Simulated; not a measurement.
## Yb3S4: geometry relaxation (part 1 of 3)

System: Yb3S4 (slab, 7 atoms in the cell).
Method: DFT PBEsol, scalar-relativistic, plane waves, PAW, no spin polarisation.

The input holds or restrains some coordinates. Forces given for the steps count only the free coordinates. It belongs to a series of runs on one base structure; here: S over the place (2/4, 1/4) of the surface cell, its height relaxed.

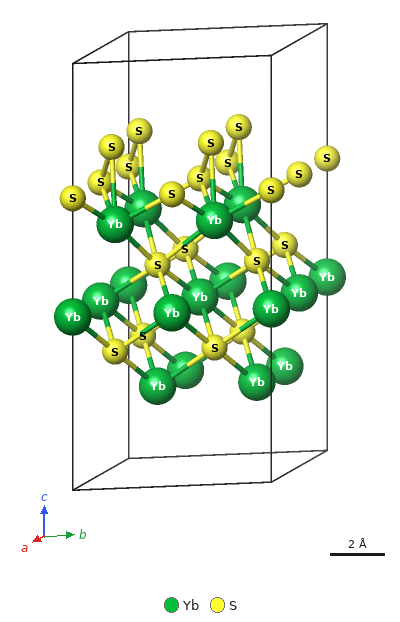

Fig. 1: The structure as given in the input (ball-and-stick view of the 2 × 2 repeat of the cell, with the vacuum cut short, seen slightly off an axis). An atom can appear more than once, as a periodic image.

Input:
```yaml
crystal:
  lattice:
    - [3.8645146752, 0.0, 0.0]
    - [-1.9322573376, 3.346767882, 0.0]
    - [0.0, 0.0, 26.888407548]
  atoms:
    - { symbol: Yb, position: [0.3333333333, 0.6666666667, 0.3161213614] }
    - { symbol: S, position: [0.6666666667, 0.3333333333, 0.3747965175] }
    - { symbol: Yb, position: [0.0, 0.0, 0.4334716735] }
    - { symbol: S, position: [0.3333333333, 0.6666666667, 0.4885587304] }
    - { symbol: Yb, position: [0.6666666667, 0.3333333333, 0.5554053124] }
    - { symbol: S, position: [0.0, 0.0, 0.6019952731] }
    - { symbol: S, position: [0.5, 0.25, 0.6622442855] }
basis:
  ecutwfc: 420
kpoints:
  mp_grid: { grid: [9, 9, 1] }
hamiltonian:
  xc: pbesol
scf:
  occupations: { method: gaussian, width: 0.1 }
output:
  forces: true
  eigenvalues: true
  write_density: true
  write_potential: true
  elf: true
  volumetric_format: npy
relax:
  adjacent_minimum: "off"
  f_tol: 0.02
  max_steps: 25
  constraints: [{ sites: [0, 1, 2, 3, 4, 5] }, { site: 6, fix: xy }]
efield:
  axis: 3
  dipole_correction: true
  ramp_width: 0.04
```

Launch command:
```bash
dft run input.yaml --threads 4 --pin off --max-ram 10240MiB --backend cpu --events-out ev --progress --plain --runs-dir out
```

What the program printed:
```
Engine: dft, aarch64-unknown-linux-gnu
Pseudopotentials: kind: paw
Pseudopotential: Yb, paw, valence charge 24, recommended cutoff 420 eV (normal), Yb.paw
Pseudopotential: S, paw, valence charge 6, recommended cutoff 420 eV (normal), S.paw
Functional definition: PBEsol
  exchange = pbesol_x
  correlation = pbesol_c
Crystal: 7 atoms, lattice volume = 347.765 Å³
Basis set: ecut = 420 eV, 6857 PW (Γ), exchange–correlation on 54×54×360 points (8 copies of the dense FFT grid, shifted against one another)
Bands: 58, of which v1, the nominal top of the filled ones, is band 48 counted from 1 (47 counted from 0)
Symmetry: 2 space group operations
Space group: Cm (ITA 8), of the structure as read, at distance tolerance 7.0e-5 Å
k-points: 25 of 81 (time reversal used)
Non-local potential: Yb, projectors of the file, l = 0: 3, l = 1: 2, l = 2: 2, l = 3: 3
Non-local potential: S, projectors of the file, l = 0: 2, l = 1: 2, l = 2: 2
PAW form: soft (Blöchl's): semilocal exchange-correlation on the pseudo side does not see the compensation charge
PAW frozen core: Yb, regenerated for the run's functional, and the local potential with it (the file was generated under x = pbe(κ = 0.804, μ = 0.2195149727645171), c = pbe(β = 0.06672455060314922))
PAW frozen core: S, regenerated for the run's functional, and the local potential with it (the file was generated under x = pbe(κ = 0.804, μ = 0.2195149727645171), c = pbe(β = 0.06672455060314922))
PAW one-centre angular grid: Yb, 590 points (default); XC on 64 Gauss nodes
PAW one-centre angular grid: S, 110 points (default); XC on 64 Gauss nodes
Initial density: superposition of atomic densities (neutral atoms: chi_scale 0, normalization atom), corrected by the library's trained network
Initial wavefunctions: pseudopotential atomic-orbital guess
Functional: x = pbesol(κ = 0.804, μ = 0.12345679012345678), c = pbesol(β = 0.046)
SCF iter   1: F=—  HF=-44577.972221 eV  |F-HF|=—  |Δ(HF+E_count)|=         —  Δρ=1.57e-2  dr2=1.59e1  ethr=1.77e-3  p=-0.229 e·Å  D=-1.19e-1 V/Å  ΔV_dip=3.21 eV  dr2_dipole=9.75e0  V_vac-E_F(+/−)=6.25/3.04 eV  ⟨swp⟩=7.6  Hψ=6285  notcnv=0  defer=5
efield: sawtooth ramp at fractional position 0.9692 (placed from the atoms, in the widest stretch of the axis that holds none; the zero of the levels goes with the place), width 0.0400; the density the first Hamiltonian is built on has a dipole p = -0.229 e·Å; the dipole correction subtracts the counter field D = -1.19e-1 V/Å, which shifts the + side's vacuum level by +3.21 eV against the − side's; the planar-averaged density in the ramp window peaks in size at 1.6e-5 e/Å³
preconditioner: auto → LDOS  [metal: Δε(μ)=0.009 eV  Ē_g=9.570 eV  σ=0.100 eV  W_gap=0.05  n_scr=72 (ndim 8)  ℏωp=18.9 eV  f_vac=0.529  D(μ)=6.10/eV (n_scr^D=14)  β→1.0]
SCF iter   2: F=—  HF=-44581.616739 eV  |F-HF|=—  |Δ(HF+E_count)|=    3.64e0  Δρ=2.80e-1  dr2=5.04e2  ethr=1.77e-3  p=-0.164 e·Å  D=-8.54e-2 V/Å  ΔV_dip=2.30 eV  dr2_dipole=1.25e2  V_vac-E_F(+/−)=4.68/2.38 eV  ⟨swp⟩=4.6  Hψ=3266  notcnv=0  defer=93  recentre
SCF iter   3: F=—  HF=-44577.943597 eV  |F-HF|=—  |Δ(HF+E_count)|=    3.67e0  Δρ=1.42e-2  dr2=1.35e1  ethr=1.77e-3  p=-0.227 e·Å  D=-1.18e-1 V/Å  ΔV_dip=3.17 eV  dr2_dipole=8.39e0  V_vac-E_F(+/−)=6.23/3.06 eV  ⟨swp⟩=3.2  Hψ=3270  notcnv=0  defer=26
SCF iter   4: F=—  HF=-44577.920197 eV  |F-HF|=—  |Δ(HF+E_count)|=   2.34e-2  Δρ=1.42e-2  dr2=1.24e1  ethr=1.77e-3  p=-0.222 e·Å  D=-1.16e-1 V/Å  ΔV_dip=3.11 eV  dr2_dipole=7.62e0  V_vac-E_F(+/−)=6.22/3.11 eV  ⟨swp⟩=1.0  Hψ=1675  notcnv=0  defer=23
SCF iter   5: F=—  HF=-44577.785774 eV  |F-HF|=—  |Δ(HF+E_count)|=   1.34e-1  Δρ=9.89e-3  dr2=4.99e0  ethr=1.77e-3  p=-0.204 e·Å  D=-1.06e-1 V/Å  ΔV_dip=2.86 eV  dr2_dipole=3.11e0  V_vac-E_F(+/−)=6.12/3.26 eV  ⟨swp⟩=1.0  Hψ=1367  notcnv=0  defer=23
SCF iter   6: F=—  HF=-44577.754742 eV  |F-HF|=—  |Δ(HF+E_count)|=   3.10e-2  Δρ=1.08e-2  dr2=5.15e-1  ethr=1.77e-3  p=-0.170 e·Å  D=-8.83e-2 V/Å  ΔV_dip=2.37 eV  dr2_dipole=6.10e-2  V_vac-E_F(+/−)=5.98/3.61 eV  ⟨swp⟩=2.1  Hψ=1787  notcnv=0  defer=80
SCF iter   7: F=—  HF=-44577.736541 eV  |F-HF|=—  |Δ(HF+E_count)|=   1.82e-2  Δρ=9.36e-3  dr2=5.85e-1  ethr=5.36e-4  p=-0.173 e·Å  D=-9.01e-2 V/Å  ΔV_dip=2.42 eV  dr2_dipole=1.81e-1  V_vac-E_F(+/−)=6.00/3.57 eV  ⟨swp⟩=1.3  Hψ=1370  notcnv=0  defer=87
SCF iter   8: F=—  HF=-44577.718810 eV  |F-HF|=—  |Δ(HF+E_count)|=   1.77e-2  Δρ=7.55e-3  dr2=4.25e-1  ethr=5.36e-4  p=-0.169 e·Å  D=-8.81e-2 V/Å  ΔV_dip=2.37 eV  dr2_dipole=1.48e-1  V_vac-E_F(+/−)=5.99/3.62 eV  ⟨swp⟩=1.2  Hψ=1366  notcnv=0  defer=87
SCF iter   9: F=—  HF=-44577.698303 eV  |F-HF|=—  |Δ(HF+E_count)|=   2.05e-2  Δρ=4.80e-3  dr2=1.11e-1  ethr=4.43e-4  p=-0.161 e·Å  D=-8.39e-2 V/Å  ΔV_dip=2.26 eV  dr2_dipole=3.59e-3  V_vac-E_F(+/−)=5.95/3.70 eV  ⟨swp⟩=1.0  Hψ=1676  notcnv=0  defer=81
SCF iter  10: F=—  HF=-44577.695542 eV  |F-HF|=—  |Δ(HF+E_count)|=   2.76e-3  Δρ=3.61e-3  dr2=9.74e-2  ethr=1.16e-4  p=-0.156 e·Å  D=-8.12e-2 V/Å  ΔV_dip=2.18 eV  dr2_dipole=2.37e-2  V_vac-E_F(+/−)=5.93/3.75 eV  ⟨swp⟩=1.1  Hψ=1414  notcnv=0  defer=81
SCF iter  11: F=—  HF=-44577.698472 eV  |F-HF|=—  |Δ(HF+E_count)|=   2.93e-3  Δρ=5.05e-3  dr2=1.33e-1  ethr=1.01e-4  p=-0.161 e·Å  D=-8.39e-2 V/Å  ΔV_dip=2.26 eV  dr2_dipole=1.20e-2  V_vac-E_F(+/−)=5.94/3.68 eV  ⟨swp⟩=2.0  Hψ=1629  notcnv=0  defer=81
SCF iter  12: F=—  HF=-44577.696293 eV  |F-HF|=—  |Δ(HF+E_count)|=   2.18e-3  Δρ=3.61e-3  dr2=8.60e-2  ethr=1.01e-4  p=-0.161 e·Å  D=-8.37e-2 V/Å  ΔV_dip=2.25 eV  dr2_dipole=2.18e-2  V_vac-E_F(+/−)=5.94/3.69 eV  ⟨swp⟩=1.0  Hψ=1663  notcnv=0  defer=81
SCF iter  13: F=—  HF=-44577.695109 eV  |F-HF|=—  |Δ(HF+E_count)|=   1.18e-3  Δρ=2.94e-3  dr2=5.85e-2  ethr=8.96e-5  p=-0.160 e·Å  D=-8.31e-2 V/Å  ΔV_dip=2.24 eV  dr2_dipole=1.44e-2  V_vac-E_F(+/−)=5.93/3.70 eV  ⟨swp⟩=1.0  Hψ=1367  notcnv=0  defer=81
SCF iter  14: F=—  HF=-44577.693384 eV  |F-HF|=—  |Δ(HF+E_count)|=   1.72e-3  Δρ=1.78e-3  dr2=1.67e-2  ethr=6.10e-5  p=-0.159 e·Å  D=-8.27e-2 V/Å  ΔV_dip=2.22 eV  dr2_dipole=3.27e-3  V_vac-E_F(+/−)=5.94/3.71 eV  ⟨swp⟩=1.0  Hψ=1353  notcnv=0  defer=81
SCF iter  15: F=—  HF=-44577.692626 eV  |F-HF|=—  |Δ(HF+E_count)|=   7.58e-4  Δρ=9.90e-4  dr2=8.54e-3  ethr=1.74e-5  p=-0.157 e·Å  D=-8.18e-2 V/Å  ΔV_dip=2.20 eV  dr2_dipole=3.24e-3  V_vac-E_F(+/−)=5.92/3.72 eV  ⟨swp⟩=1.8  Hψ=1801  notcnv=0  defer=81
SCF iter  16: F=—  HF=-44577.692478 eV  |F-HF|=—  |Δ(HF+E_count)|=   1.48e-4  Δρ=4.46e-4  dr2=9.61e-4  ethr=8.89e-6  p=-0.158 e·Å  D=-8.24e-2 V/Å  ΔV_dip=2.22 eV  dr2_dipole=5.44e-7  V_vac-E_F(+/−)=5.93/3.71 eV  ⟨swp⟩=1.2  Hψ=1358  notcnv=0  defer=81
SCF iter  17: F=—  HF=-44577.692438 eV  |F-HF|=—  |Δ(HF+E_count)|=   4.02e-5  Δρ=1.37e-4  dr2=1.61e-4  ethr=1.00e-6  p=-0.159 e·Å  D=-8.26e-2 V/Å  ΔV_dip=2.22 eV  dr2_dipole=1.38e-5  V_vac-E_F(+/−)=5.93/3.71 eV  ⟨swp⟩=1.6  Hψ=1595  notcnv=0  defer=81
SCF iter  18: F=—  HF=-44577.692434 eV  |F-HF|=—  |Δ(HF+E_count)|=   4.31e-6  Δρ=7.51e-5  dr2=4.22e-5  ethr=1.67e-7  p=-0.159 e·Å  D=-8.27e-2 V/Å  ΔV_dip=2.22 eV  dr2_dipole=1.43e-8  V_vac-E_F(+/−)=5.93/3.70 eV  ⟨swp⟩=1.5  Hψ=1500  notcnv=0  defer=81
SCF iter  19: F=—  HF=-44577.692435 eV  |F-HF|=—  |Δ(HF+E_count)|=   1.63e-6  Δρ=1.17e-4  dr2=1.14e-4  ethr=4.40e-8  p=-0.159 e·Å  D=-8.29e-2 V/Å  ΔV_dip=2.23 eV  dr2_dipole=3.12e-5  V_vac-E_F(+/−)=5.93/3.70 eV  ⟨swp⟩=1.5  Hψ=1524  notcnv=0  defer=81  recentre
SCF iter  20: F=—  HF=-44577.692434 eV  |F-HF|=—  |Δ(HF+E_count)|=   8.90e-7  Δρ=6.96e-5  dr2=4.20e-5  ethr=4.40e-8  p=-0.159 e·Å  D=-8.28e-2 V/Å  ΔV_dip=2.23 eV  dr2_dipole=1.28e-5  V_vac-E_F(+/−)=5.93/3.70 eV  ⟨swp⟩=1.0  Hψ=1352  notcnv=0  defer=81
iter 21 did not close the SCF: its close was put off until two iterations running show no level that it waits for move by more than its bar (scf_convergence_deferred on its scf_iter line)
SCF iter  21: F=-44577.692429 eV  HF=-44577.692434 eV  |F-HF|=4.72e-6  |Δ(HF+E_count)|=   6.06e-7  Δρ=2.98e-5  dr2=4.31e-6  ethr=1.04e-8  p=-0.159 e·Å  D=-8.29e-2 V/Å  ΔV_dip=2.23 eV  dr2_dipole=2.08e-7  V_vac-E_F(+/−)=5.93/3.70 eV  ⟨swp⟩=21.4  Hψ=16206  notcnv=0
SCF iter  22: F=-44577.692428 eV  HF=-44577.692434 eV  |F-HF|=5.73e-6  |Δ(HF+E_count)|=   1.58e-7  Δρ=2.85e-5  dr2=4.43e-6  ethr=4.49e-9  p=-0.159 e·Å  D=-8.29e-2 V/Å  ΔV_dip=2.23 eV  dr2_dipole=5.06e-7  V_vac-E_F(+/−)=5.93/3.70 eV  ⟨swp⟩=10.8  Hψ=13579  notcnv=0
SCF 1 converged in 22 iterations: F = -44577.692428 eV  dr2 = 4.43e-6
  greatest PAW one-centre occupation: 0.997 electrons in one spin orbital (limit 2), on the Yb atom at site 4 (counted from 0), in its partial waves of l = 0
relax step   1: F+E_penalty+E_count = -44577.69242809 eV  Δ(F+E_penalty+E_count) = +0.000e0 eV  max|allowed force component| = 1.813e0 eV/Å  Δτ_max = 0.0000 Å  (22 SCF iters, dr2 threshold 1.00e-5 eV, accepted)
Initial density: handed on by an earlier stage of this run
Initial wavefunctions: those handed on with the density
iter 1 solved again at ethr=7.09e-4 eV; its pass at ethr=3.10e-3 eV (dr2=6.80e-1 eV) is discarded
SCF iter   1: F=—  HF=-44578.013409 eV  |F-HF|=—  |Δ(HF+E_count)|=         —  Δρ=6.17e-3  dr2=6.44e-1  ethr=7.09e-4  p=-0.159 e·Å  D=-8.29e-2 V/Å  ΔV_dip=2.23 eV  dr2_dipole=3.21e-1  V_vac-E_F(+/−)=5.88/3.65 eV  ⟨swp⟩=1.5  Hψ=4769  notcnv=0  defer=100
efield: sawtooth ramp at fractional position 0.9692 (handed on by an earlier solve), width 0.0400; the density the first Hamiltonian is built on has a dipole p = -0.159 e·Å; the dipole correction subtracts the counter field D = -8.29e-2 V/Å, which shifts the + side's vacuum level by +2.23 eV against the − side's; the planar-averaged density in the ramp window peaks in size at 4.2e-7 e/Å³
preconditioner: auto → LDOS  [metal: Δε(μ)=0.018 eV  Ē_g=9.666 eV  σ=0.100 eV  W_gap=0.10  n_scr=72 (ndim 8)  ℏωp=18.9 eV  f_vac=0.537  D(μ)=6.08/eV (n_scr^D=14)  β→1.0]
SCF iter   2: F=—  HF=-44577.991290 eV  |F-HF|=—  |Δ(HF+E_count)|=   2.21e-2  Δρ=4.48e-3  dr2=8.62e-2  ethr=6.71e-4  p=-0.142 e·Å  D=-7.41e-2 V/Å  ΔV_dip=1.99 eV  dr2_dipole=1.49e-3  V_vac-E_F(+/−)=5.70/3.70 eV  ⟨swp⟩=2.0  Hψ=2309  notcnv=0  defer=100
SCF iter   3: F=—  HF=-44577.983710 eV  |F-HF|=—  |Δ(HF+E_count)|=   7.58e-3  Δρ=3.57e-3  dr2=9.05e-2  ethr=8.98e-5  p=-0.147 e·Å  D=-7.65e-2 V/Å  ΔV_dip=2.06 eV  dr2_dipole=2.69e-2  V_vac-E_F(+/−)=5.74/3.68 eV  ⟨swp⟩=2.3  Hψ=2524  notcnv=0  defer=100
SCF iter   4: F=—  HF=-44577.980672 eV  |F-HF|=—  |Δ(HF+E_count)|=   3.04e-3  Δρ=2.82e-3  dr2=4.46e-2  ethr=8.98e-5  p=-0.144 e·Å  D=-7.50e-2 V/Å  ΔV_dip=2.02 eV  dr2_dipole=3.89e-3  V_vac-E_F(+/−)=5.73/3.71 eV  ⟨swp⟩=2.1  Hψ=1940  notcnv=0  defer=99
SCF iter   5: F=—  HF=-44577.979329 eV  |F-HF|=—  |Δ(HF+E_count)|=   1.34e-3  Δρ=1.43e-3  dr2=1.00e-2  ethr=4.65e-5  p=-0.143 e·Å  D=-7.46e-2 V/Å  ΔV_dip=2.01 eV  dr2_dipole=4.24e-4  V_vac-E_F(+/−)=5.71/3.71 eV  ⟨swp⟩=1.0  Hψ=1403  notcnv=0  defer=99
SCF iter   6: F=—  HF=-44577.979155 eV  |F-HF|=—  |Δ(HF+E_count)|=   1.74e-4  Δρ=1.12e-3  dr2=7.37e-3  ethr=1.04e-5  p=-0.143 e·Å  D=-7.44e-2 V/Å  ΔV_dip=2.00 eV  dr2_dipole=8.36e-4  V_vac-E_F(+/−)=5.70/3.70 eV  ⟨swp⟩=1.0  Hψ=1351  notcnv=0  defer=99
SCF iter   7: F=—  HF=-44577.978932 eV  |F-HF|=—  |Δ(HF+E_count)|=   2.22e-4  Δρ=4.59e-4  dr2=1.20e-3  ethr=7.68e-6  p=-0.143 e·Å  D=-7.43e-2 V/Å  ΔV_dip=2.00 eV  dr2_dipole=1.00e-4  V_vac-E_F(+/−)=5.70/3.70 eV  ⟨swp⟩=1.1  Hψ=1386  notcnv=0  defer=99
SCF iter   8: F=—  HF=-44577.978883 eV  |F-HF|=—  |Δ(HF+E_count)|=   4.89e-5  Δρ=1.45e-4  dr2=1.74e-4  ethr=1.25e-6  p=-0.142 e·Å  D=-7.41e-2 V/Å  ΔV_dip=1.99 eV  dr2_dipole=3.88e-5  V_vac-E_F(+/−)=5.70/3.70 eV  ⟨swp⟩=1.8  Hψ=1688  notcnv=0  defer=99
SCF iter   9: F=—  HF=-44577.978882 eV  |F-HF|=—  |Δ(HF+E_count)|=   1.18e-6  Δρ=1.02e-4  dr2=3.97e-5  ethr=1.04e-7  p=-0.142 e·Å  D=-7.41e-2 V/Å  ΔV_dip=1.99 eV  dr2_dipole=1.08e-6  V_vac-E_F(+/−)=5.69/3.70 eV  ⟨swp⟩=23.4  Hψ=18984  notcnv=0
SCF iter  10: F=-44577.978849 eV  HF=-44577.978884 eV  |F-HF|=3.48e-5  |Δ(HF+E_count)|=   1.94e-6  Δρ=6.52e-5  dr2=3.12e-5  ethr=4.13e-8  p=-0.142 e·Å  D=-7.41e-2 V/Å  ΔV_dip=1.99 eV  dr2_dipole=3.30e-6  V_vac-E_F(+/−)=5.69/3.70 eV  ⟨swp⟩=14.9  Hψ=16590  notcnv=0
SCF 2 converged in 10 iterations: F = -44577.978849 eV  dr2 = 3.12e-5
relax step   2: F+E_penalty+E_count = -44577.97884944 eV  Δ(F+E_penalty+E_count) = -2.864e-1 eV  max|allowed force component| = 1.008e0 eV/Å  Δτ_max = 0.1950 Å  (10 SCF iters, dr2 threshold 1.00e-4 eV, accepted)
iter 1 solved again at ethr=8.15e-4 eV; its pass at ethr=3.10e-3 eV (dr2=7.82e-1 eV) is discarded
```

Run time: the PBEsol relaxation behind this (7 atoms in its input) took 98 s of wall time on 4 threads of Arm Neoverse V2, with a peak memory of 0.95 GiB. The host was shared with other jobs. The program was a development build.
